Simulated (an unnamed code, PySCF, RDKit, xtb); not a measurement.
# Solving Ge2NH4Cl, step by step, part 2 of 2

Given the formula Ge2NH4Cl and nothing else, which arrangement of the atoms is the most stable in the gas at 298.15 K, and what are its properties?

xtb, the unnamed code and PySCF; isolated molecules. Earlier steps stand in the parts before.

## 11. c101a at CCSD(T)/def2-SVP

Contents of input.yaml:

```yaml
crystal:
  periodic: [false, false, false]
  atoms:
    - symbol: Cl
      position_ang: [-3.018204, -0.316011, -2.130402]
    - symbol: Ge
      position_ang: [-1.261134, -0.743308, -0.803275]
    - symbol: Ge
      position_ang: [1.867637, -0.082221, -1.710776]
    - symbol: N
      position_ang: [0.019969, -0.121852, -1.981011]
    - symbol: H
      position_ang: [-0.319404, 0.241632, -2.882685]
    - symbol: H
      position_ang: [2.582493, -0.942756, -2.786148]
    - symbol: H
      position_ang: [2.384854, 1.379356, -1.776084]
    - symbol: H
      position_ang: [2.083938, -0.678326, -0.297977]
basis:
  gaussian: {orbitals: def2-SVP}
correlation: {method: ccsd_t, frozen_orbitals: {"N": 1, H: 0, Ge: 9, Cl: 5}}
```

On the command line:

```sh
dft run input.yaml --threads 2 --pin off --max-ram 4350MiB --events-out events.jsonl --progress --plain --runs-dir runs
```

Log (excerpt; [...] marks lines left out):

```text
Warning: RAYON_NUM_THREADS=2 ignored (pool sized by the plan → 2); use --threads N
Functional definition: HF
  name "HF"
[...]
1140 factors; integrals over basis functions are off by at most 1.4e-3 eV
[...]
mean field -126978.17375633 eV, -4666.3618166477 hartree, gradient 2.2e-6 eV, S^2 0.000000; 0 other end points of the search recorded, 0 dependent functions left out
24 core orbitals not correlated: weight in the atoms' cores, before any rotation towards them, 1.000 or more for the frozen orbitals, at most 0.000 for the correlated occupied ones
reference -126978.17375633 eV, -4666.3618166477 hartree; 22, 22 occupied and 70, 70 virtual orbitals, 1140 factors
second order -20.29005165 eV of doubles, -0.00000000 eV of singles
cycle   1  -20.18327198 eV  change    1.1e-1 eV  update   1.2e-1
[...]
cycle  10  -20.96891282 eV  change    2.1e-5 eV  update   2.2e-5
perturbative correction -0.64274165 eV, -0.0236203200 hartree
Total energy: -126999.78541080 eV, -4667.1560303006 hartree
```

Wall time 19 s (2 threads of Arm Neoverse V2, shared host).

## 12. The ranking

Energies in kcal/mol from c133a; G adds the thermal terms to the CCSD(T)/def2-SVP + MP2/def2-TZVPP - MP2/def2-SVP energy. The columns left of the relaxed level are at the tight-binding geometries.

```
label                   SMILES     spin  GFN2-xTB  HF/STO-3G  r2SCAN-D4/def2-SVP  PBE-D3(BJ)/def2-SVP  HF/def2-SVP  MP2/def2-SVP  CCSD(T)/def2-SVP + MP2/def2-TZVPP - MP2/def2-SVP     G  share at equilibrium     T1
c133a     [Cl][Ge][NH][GeH3] ‡  singlet       0.0        0.0                 0.0                  0.0          0.0           0.0                                               0.0   0.0                66.1 %  0.014
c101a     [Cl][Ge][NH][GeH3] ‡  singlet       0.7        1.0                 0.7                  0.9          0.4           1.0                                               0.9   0.4                33.9 %  0.014
c715c    [NH2][Ge][GeH2][Cl] ‡  singlet      10.7       22.9                 7.2                  3.5         10.6           9.7                                               7.7   9.3               < 0.1 %  0.015
c453b  [Cl][Ge]1[NH2][GeH2]1 ‡  singlet       2.7       43.7                 9.4                  1.4         15.3          10.9                                               8.4  10.0               < 0.1 %  0.012
```

‡ marks the bonded skeleton alone, with all bonds drawn single: no Lewis structure was assigned that passes a check against the bond lengths.

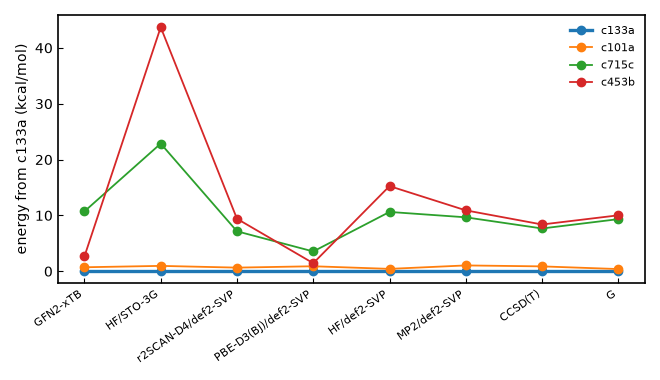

The finalists at each level, measured from c133a.

Lowest found: c133a, `[Cl][Ge][NH][GeH3]` ‡, a singlet of point group Cs. Bond lengths: Cl1–Ge2 2.248 Å, Ge2–N4 1.841 Å, Ge3–N4 1.883 Å, N4–H5 1.029 Å, Ge3–H6 1.554 Å, Ge3–H7 1.546 Å, Ge3–H8 1.546 Å. Angles: Cl1–Ge2–N4 95.5°, Ge2–N4–Ge3 130.8°, Ge2–N4–H5 115.2°, Ge3–N4–H5 114.0°, N4–Ge3–H6 104.7°, N4–Ge3–H7 110.1°, N4–Ge3–H8 110.1°, H6–Ge3–H7 110.3°, H6–Ge3–H8 110.3°, H7–Ge3–H8 111.1°.

```xyz
8

Cl   -1.3311    0.7391   -0.0961
Ge   -1.7900   -0.6864   -1.7733
Ge    1.5162    0.0420   -1.7910
N    -0.0609   -0.7900   -2.3956
H     0.0761   -1.4026   -3.2105
H     2.6249   -0.4659   -2.7543
H     1.3789    1.5787   -1.8935
H     1.8245   -0.3948   -0.3401
```

‡ marks the bonded skeleton alone, with all bonds drawn single: no Lewis structure was assigned that passes a check against the bond lengths.

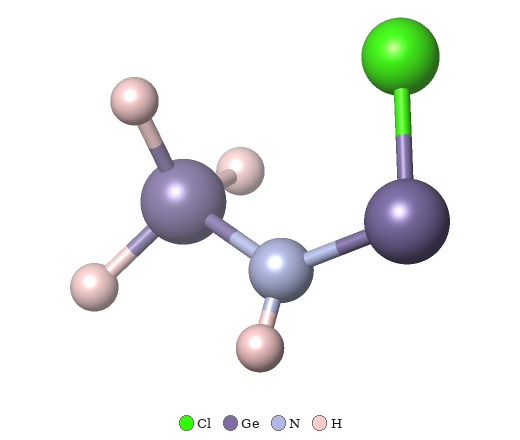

The lowest structure found, seen from a chosen angle (chlorine green, germanium purple, nitrogen light blue, hydrogen pink).

## 13. Density, orbitals and dipole (PBE0/def2-TZVPD)

Contents of input.yaml:

```yaml
crystal:
  periodic: [false, false, false]
  atoms:
    - {symbol: Cl, position_ang: [-1.331127, 0.739131, -0.096054]}
    - {symbol: Ge, position_ang: [-1.789971, -0.686364, -1.773285]}
    - {symbol: Ge, position_ang: [1.516224, 0.042029, -1.790964]}
    - {symbol: "N", position_ang: [-0.060866, -0.790022, -2.395608]}
    - {symbol: H, position_ang: [0.076141, -1.402606, -3.210479]}
    - {symbol: H, position_ang: [2.624884, -0.465944, -2.754280]}
    - {symbol: H, position_ang: [1.378949, 1.578721, -1.893505]}
    - {symbol: H, position_ang: [1.824546, -0.394787, -0.340070]}
basis:
  gaussian:
    orbitals: def2-TZVPD
total_charge: 0
hamiltonian:
  xc: pbe0
output: {forces: true, orbitals: {seedname: orbitals}}
```

On the command line:

```sh
dft run input.yaml --threads 2 --pin off --max-ram 4350MiB --events-out events.jsonl --progress --plain --runs-dir runs
```

Log (excerpt; [...] marks lines left out):

```text
Warning: RAYON_NUM_THREADS=2 ignored (pool sized by the plan → 2); use --threads N
Functional definition: PBE0
  name "PBE0"
[...]
1543 factors; their error is unknown
[...]
mean field -127096.98808422 eV, -4670.7281626624 hartree, gradient 3.5e-5 eV, S^2 0.000000; 0 other end points of the search recorded, 0 dependent functions left out
[...]
reference -127096.98812682 eV, -4670.7281642280 hartree; 46, 46 occupied and 181, 181 virtual orbitals, 1543 factors
[...]
Atom 3 at    -0.060866    -0.790022    -2.395608 Å, force    -0.140169    -0.147756    -0.148137 eV/Å
Atom 4 at     0.076141    -1.402606    -3.210479 Å, force    -0.102117     0.396755     0.530891 eV/Å
Atom 5 at     2.624884    -0.465944    -2.754280 Å, force    -0.160015     0.079460     0.147133 eV/Å
Atom 6 at     1.378949     1.578721    -1.893505 Å, force     0.009901    -0.230939     0.014198 eV/Å
Atom 7 at     1.824546    -0.394787    -0.340070 Å, force    -0.056213     0.061989    -0.216292 eV/Å
Dipole moment:     0.135067    -0.318260    -0.442119 e Å
```

Run time: 14 s. Hardware: 2 threads of Arm Neoverse V2, shared host; peak memory 0.85 GiB.

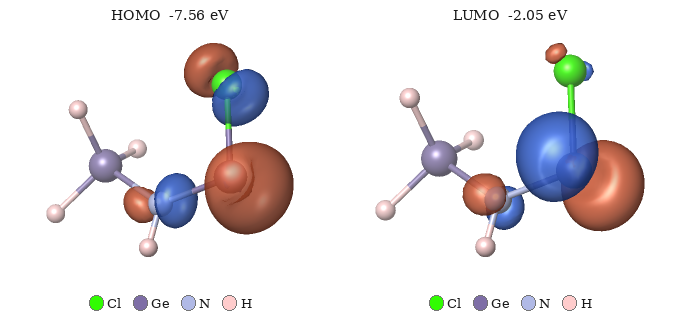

Frontier orbitals of this run, surfaces at ±0.2 Å^-3/2.

## 14. Frequencies after a tight-binding relaxation (GFN2-xTB)

Contents of start.xyz:

```xyz
8
c133a
Cl    -1.331127     0.739131    -0.096054
Ge    -1.789971    -0.686364    -1.773285
Ge     1.516224     0.042029    -1.790964
N     -0.060866    -0.790022    -2.395608
H      0.076141    -1.402606    -3.210479
H      2.624884    -0.465944    -2.754280
H      1.378949     1.578721    -1.893505
H      1.824546    -0.394787    -0.340070
```

On the command line:

```sh
xtb start.xyz --gfn 2 --ohess tight
```

Log (excerpt; [...] marks lines left out):

```text
[...]
         ::                     SUMMARY                     ::
         :::::::::::::::::::::::::::::::::::::::::::::::::::::
         :: total energy             -13.460882377058 Eh    ::
         :: gradient norm              0.000290004972 Eh/a0 ::
         :: HOMO-LUMO gap              3.976339977697 eV    ::
         ::.................................................::
         :: SCC energy               -13.513857652499 Eh    ::
         :: -> isotropic ES           -0.000009752578 Eh    ::
         :: -> anisotropic ES          0.000302631165 Eh    ::
         :: -> anisotropic XC          0.001780919087 Eh    ::
         :: -> dispersion             -0.006365171711 Eh    ::
         :: repulsion energy           0.052975275441 Eh    ::
         :: add. restraining           0.000000000000 Eh    ::
         :: total charge               0.000000000000 e     ::
         :::::::::::::::::::::::::::::::::::::::::::::::::::::
[...]
          | TOTAL ENERGY              -13.460882377113 Eh   |
          | TOTAL ENTHALPY            -13.414921053581 Eh   |
          | TOTAL FREE ENERGY         -13.456392946384 Eh   |
          | GRADIENT NORM               0.000289687056 Eh/α |
[...]
```

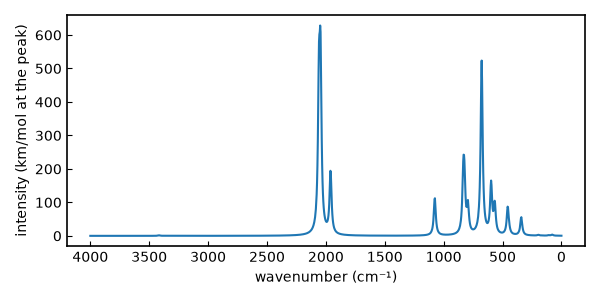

Harmonic infrared spectrum, unscaled, lines broadened by 10 cm⁻¹.

## 15. Electronic excitations (TD-B3LYP/def2-SVPD)

An in-house driver calls PySCF's response routines at TD-B3LYP/def2-SVPD; it has no typed input.

Log:

```text
coarse grid: 36160 points
cycle   1  E = -4670.7456822751  dE = -1.169e+00  |g| = 7.489e-01  |ddm| = 3.325e+00
cycle   2  E = -4670.4528027007  dE =  2.929e-01  |g| = 1.331e+00  |ddm| = 1.943e+00
cycle   3  E = -4670.8235706920  dE = -3.708e-01  |g| = 2.929e-01  |ddm| = 1.363e+00
cycle   4  E = -4670.8437227874  dE = -2.015e-02  |g| = 3.775e-02  |ddm| = 3.199e-01
cycle   5  E = -4670.8439644316  dE = -2.416e-04  |g| = 2.506e-02  |ddm| = 8.398e-02
cycle   6  E = -4670.8441453872  dE = -1.810e-04  |g| = 4.822e-03  |ddm| = 3.546e-02
cycle   7  E = -4670.8441508096  dE = -5.422e-06  |g| = 7.243e-04  |ddm| = 5.236e-03
final grid: 70304 points
cycle   8  E = -4670.8440972084  dE =  3.871e-08  |g| = 9.077e-04  |ddm| = 3.676e-03
cycle   9  E = -4670.8440967124  dE =  4.960e-07  |g| = 1.680e-03  |ddm| = 2.543e-03
cycle  10  E = -4670.8440974024  dE = -6.900e-07  |g| = 2.721e-04  |ddm| = 1.726e-03
cycle  11  E = -4670.8440974220  dE = -1.961e-08  |g| = 4.903e-05  |ddm| = 2.953e-04
cycle  12  E = -4670.8440974225  dE = -5.357e-10  |g| = 4.127e-06  |ddm| = 5.963e-05
converged SCF energy = -4670.8440974225

Static polarisability (au): isotropic 88.209, principal 68.115 92.056 104.456

Singlet excitations
state   eV       nm        f      main configurations
  1   4.3723    283.6   0.02901   H->L 0.97
  2   4.9222    251.9   0.07158   H-1->L 0.93
  3   5.2525    236.0   0.00763   H-2->L 0.97
  4   5.7159    216.9   0.02616   H-3->L 0.83, H->L+1 0.10
  5   5.9002    210.1   0.01722   H-1->L+1 0.99
  6   6.0836    203.8   0.17190   H->L+1 0.82, H-3->L 0.10
  7   6.2188    199.4   0.00042   H-4->L 0.94
  8   6.5345    189.7   0.00084   H-1->L+2 0.94

Triplet excitations (Tamm-Dancoff, eV): 3.2648 3.7734 4.9872
```

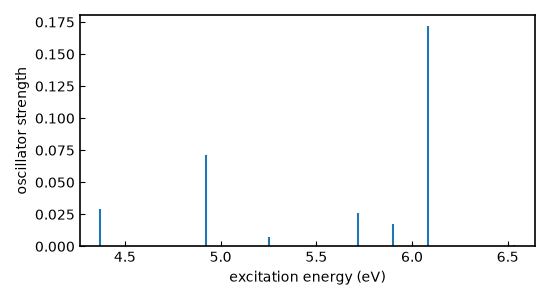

Vertical excitations as sticks.

The roots found:

```
excited state  energy (eV)  strength
            1        4.372    0.0290
            2        4.922    0.0716
            3        5.253    0.0076
            4        5.716    0.0262
            5        5.900    0.0172
            6        6.084    0.1719
            7        6.219    0.0004
            8        6.535    0.0008
```

## 16. NMR shieldings (GIAO PBE0/pcSseg-1)

An in-house driver calls PySCF's response routines at GIAO PBE0/pcSseg-1; it has no typed input.

Log:

```text
coarse grid: 36160 points
cycle   1  E = -4670.0914250968  dE = -1.312e+00  |g| = 1.252e+00  |ddm| = 2.794e+00
cycle   2  E = -4669.8818625530  dE =  2.096e-01  |g| = 1.523e+00  |ddm| = 1.589e+00
cycle   3  E = -4670.1882389677  dE = -3.064e-01  |g| = 3.916e-01  |ddm| = 1.191e+00
cycle   4  E = -4670.2220547553  dE = -3.382e-02  |g| = 1.015e-01  |ddm| = 3.417e-01
cycle   5  E = -4670.2237638725  dE = -1.709e-03  |g| = 2.523e-02  |ddm| = 1.023e-01
cycle   6  E = -4670.2239235432  dE = -1.597e-04  |g| = 7.009e-03  |ddm| = 3.144e-02
cycle   7  E = -4670.2239298413  dE = -6.298e-06  |g| = 1.325e-03  |ddm| = 5.091e-03
final grid: 70304 points
cycle   8  E = -4670.2239143423  dE =  4.511e-08  |g| = 1.312e-03  |ddm| = 2.233e-03
cycle   9  E = -4670.2239137549  dE =  5.874e-07  |g| = 2.011e-03  |ddm| = 2.572e-03
cycle  10  E = -4670.2239146937  dE = -9.388e-07  |g| = 4.623e-04  |ddm| = 1.713e-03
cycle  11  E = -4670.2239147324  dE = -3.871e-08  |g| = 5.027e-05  |ddm| = 3.312e-04
cycle  12  E = -4670.2239147330  dE = -6.312e-10  |g| = 6.032e-06  |ddm| = 5.447e-05
converged SCF energy = -4670.2239147330

GIAO shielding tensors (ppm)
atom      isotropic    diamagn.    paramagn.     s11        s22        s33       span
  0 Cl     606.232    1150.158    -543.926    159.900    794.508    864.288    704.388
  1 Ge     898.141    2753.190   -1855.049    209.741   1162.448   1322.235   1112.494
  2 Ge    1499.721    2755.714   -1255.993   1384.079   1491.883   1623.200    239.121
  3 N       84.374     329.746    -245.372   -144.164    190.941    206.346    350.510
  4 H       25.407      29.931      -4.524     21.423     24.510     30.289      8.866
  5 H       26.518      27.153      -0.636     20.128     22.169     37.256     17.128
  6 H       25.883      27.870      -1.987     19.341     22.479     35.830     16.489
  7 H       25.886      28.501      -2.615     19.346     22.469     35.842     16.497
```

Isotropic shieldings (absolute, not shifts):

```
atoms  shielding (ppm)
  Cl1            606.2
  Ge2            898.1
  Ge3           1499.7
   N4             84.4
   H5            25.41
   H6            26.52
   H7            25.88
   H8            25.89
```

## 17. The cation at the same geometry (PBE0/def2-TZVPD)

input.yaml: that of step 13 with these lines changed.

```diff
@@ -12,7 +12,5 @@
 basis:
-  gaussian:
-    orbitals: def2-TZVPD
-total_charge: 0
-hamiltonian:
-  xc: pbe0
-output: {forces: true, orbitals: {seedname: orbitals}}
+  gaussian: {orbitals: def2-TZVPD}
+total_charge: 1
+magnetization: {spin_polarized: true, initial_magnetization: 1}
+hamiltonian: {xc: {name: PBE0}}
```

On the command line:

```sh
dft run input.yaml --threads 2 --pin off --max-ram 4350MiB --events-out events.jsonl --progress --plain --runs-dir runs
```

Log (excerpt; [...] marks lines left out):

```text
Warning: RAYON_NUM_THREADS=2 ignored (pool sized by the plan → 2); use --threads N
[... 2 set-up lines as earlier in the session ...]
[...]
1543 factors; their error is unknown
[...]
mean field -127087.47613542 eV, -4670.3786049914 hartree, gradient 2.4e-6 eV, S^2 0.758206; 5 other end points of the search recorded, 0 dependent functions left out
reference -127087.47617594 eV, -4670.3786064804 hartree; 46, 45 occupied and 181, 182 virtual orbitals, 1543 factors
Total energy: -127087.47617594 eV, -4670.3786064804 hartree
```

Run time: 80 s. Hardware: 2 threads of Arm Neoverse V2, shared host; peak memory 1.6 GiB.

Difference from the parent: 9.51 eV.

## 18. The anion at the same geometry (PBE0/def2-TZVPD)

Contents of input.yaml:

```yaml
basis:
  gaussian:
    orbitals: def2-TZVPD
crystal:
  periodic: [false, false, false]
  atoms:
    - {symbol: Cl, position_ang: [-1.331127, 0.739131, -0.096054]}
    - {symbol: Ge, position_ang: [-1.789971, -0.686364, -1.773285]}
    - {symbol: Ge, position_ang: [1.516224, 0.042029, -1.790964]}
    - {symbol: N, position_ang: [-0.060866, -0.790022, -2.395608]}
    - {symbol: H, position_ang: [0.076141, -1.402606, -3.210479]}
    - {symbol: H, position_ang: [2.624884, -0.465944, -2.754280]}
    - {symbol: H, position_ang: [1.378949, 1.578721, -1.893505]}
    - {symbol: H, position_ang: [1.824546, -0.394787, -0.340070]}
total_charge: -1
magnetization:
  spin_polarized: true
  initial_magnetization: 1
hamiltonian:
  xc: pbe0
scf:
  lower_state_search: "off"
```

On the command line:

```sh
dft run input.yaml --threads 2 --pin off --max-ram 4350MiB --events-out events.jsonl --progress --plain --runs-dir runs
```

Log (excerpt; [...] marks lines left out):

```text
Warning: RAYON_NUM_THREADS=2 ignored (pool sized by the plan → 2); use --threads N
[... 2 set-up lines as earlier in the session ...]
[...]
1543 factors; their error is unknown
[...]
mean field -127097.35214308 eV, -4670.7415415788 hartree, gradient 3.3e-6 eV, S^2 0.755552; 0 other end points of the search recorded, 0 dependent functions left out
reference -127097.35218562 eV, -4670.7415431419 hartree; 47, 46 occupied and 180, 181 virtual orbitals, 1543 factors
Total energy: -127097.35218562 eV, -4670.7415431419 hartree
Checks for a lower state left out: stability, starts, cluster_reference, orbital_swaps, neighbouring_geometries, increment
```

It took 13 s on 2 threads of Arm Neoverse V2, shared host; peak memory 0.94 GiB.

Parent less the species with the added electron: 0.36 eV.

## 19. The triplet at the same geometry (PBE0/def2-TZVPD)

Contents of input.yaml:

```yaml
crystal:
  periodic: [false, false, false]
  atoms:
    - {symbol: Cl, position_ang: [-1.331127, 0.739131, -0.096054]}
    - {symbol: Ge, position_ang: [-1.789971, -0.686364, -1.773285]}
    - {symbol: Ge, position_ang: [1.516224, 0.042029, -1.790964]}
    - {symbol: "N", position_ang: [-0.060866, -0.790022, -2.395608]}
    - {symbol: H, position_ang: [0.076141, -1.402606, -3.210479]}
    - {symbol: H, position_ang: [2.624884, -0.465944, -2.754280]}
    - {symbol: H, position_ang: [1.378949, 1.578721, -1.893505]}
    - {symbol: H, position_ang: [1.824546, -0.394787, -0.340070]}
basis:
  gaussian:
    orbitals: def2-TZVPD
magnetization:
  spin_polarized: true
  initial_magnetization: 2
hamiltonian:
  xc: pbe0
```

On the command line:

```sh
dft run input.yaml --threads 2 --pin off --max-ram 4350MiB --events-out events.jsonl --progress --plain --runs-dir runs
```

Log (excerpt; [...] marks lines left out):

```text
Warning: RAYON_NUM_THREADS=2 ignored (pool sized by the plan → 2); use --threads N
[... 2 set-up lines as earlier in the session ...]
[...]
1543 factors; their error is unknown
[...]
mean field -127093.83400994 eV, -4670.6122525704 hartree, gradient 1.3e-5 eV, S^2 2.004467; 2 other end points of the search recorded, 0 dependent functions left out
reference -127093.83405290 eV, -4670.6122541494 hartree; 47, 45 occupied and 180, 182 virtual orbitals, 1543 factors
Total energy: -127093.83405290 eV, -4670.6122541494 hartree
```

Run time: 29 s. Hardware: 2 threads of Arm Neoverse V2, shared host; peak memory 1.1 GiB.

It lies 3.15 eV above the singlet.

## 20. Outcome

This closing draws on all 2 parts.

| quantity | value |
| --- | --- |
| lowest structure found | [Cl][Ge][NH][GeH3] ‡, singlet, Cs |
| next finalist | [Cl][Ge][NH][GeH3] ‡, singlet, 0.4 kcal/mol higher in G |
| share at equilibrium, among the finalists | 66.1 % |
| funnel | 59 starts, 42 minima at GFN2-xTB, 19 screening runs, 6 relaxed, 4 ranked |
| harmonic wavenumbers, lowest and highest (PBE-D3(BJ)/def2-SVP) | 92 and 3466 cm⁻¹ |
| rotational constants, same geometry | 0.1161, 0.03555, 0.02751 cm⁻¹ |
| dipole moment (PBE0/def2-TZVPD) | 2.70 D |
| HOMO energy (PBE0/def2-TZVPD) | -7.56 eV |
| LUMO energy (PBE0/def2-TZVPD) | -2.05 eV |
| HOMO–LUMO gap (PBE0/def2-TZVPD) | 5.50 eV |
| lowest excitation (TD-B3LYP/def2-SVPD) | 4.37 eV (f = 0.029) |
| strongest of the states computed, same level | 6.08 eV (f = 0.172) |
| lowest triplet excitation, same level, Tamm-Dancoff | 3.26 eV |
| vertical ionisation energy | 9.51 eV |
| vertical electron affinity | 0.36 eV |
| vertical triplet less singlet | +3.15 eV |

What this shows: The lowest structure found is `[Cl][Ge][NH][GeH3]` ‡. The next finalist is drawn with the same bonds. At 0.4 kcal/mol the two aren't resolved. HF/STO-3G, r2SCAN-D4/def2-SVP, PBE-D3(BJ)/def2-SVP, HF/def2-SVP and MP2/def2-SVP already put its bonding pattern lowest among the structures in one piece; GFN2-xTB favours the singlet [NH2]1[GeH][Cl][GeH]1 ‡ (c659, not a finalist). 6 minima inside the window were never screened. The search is not exhaustive (a finite list of starts, one conformer a finalist), so a lower isomer can't be ruled out. Patterns outside the rules of the enumeration were met only by chance.

‡ marks the bonded skeleton alone, with all bonds drawn single: no Lewis structure was assigned that passes a check against the bond lengths.
